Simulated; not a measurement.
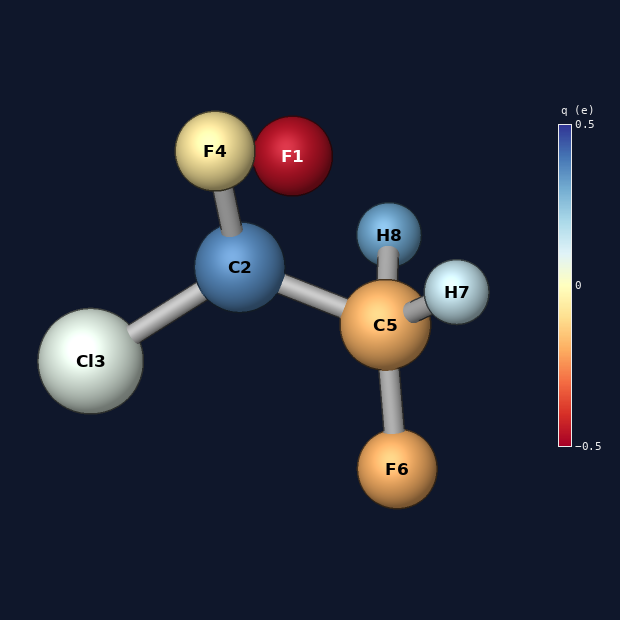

Atoms are coloured by their Mulliken charges. The geometry was computed by a saddle-point search with PBE0-D4/def2-TZVP. Method: RKS PBE0-D4/def2-TZVP.

Q: Which atom carries the highest charge (most positive or least negative)?

A: C2 (0.36 e).

Q: And the lowest?

A: F1 (−0.46 e).

Give the Mulliken charges atom by atom.

```
atom  value (e)
  F1      −0.46
  C2       0.36
 Cl3       0.08
  F4      −0.07
  C5      −0.18
  F6      −0.19
  H7       0.15
  H8       0.32
```

Mulliken values depend strongly on the basis set and can even reverse the polarity of a bond.

Run time: the PBE0-D4/def2-TZVP vibrational analysis behind this (8 atoms in its input) took 2.3 min of wall time on 4 threads of virtual AMD Turin. The host was shared, so the time is rough. The program was a development build.
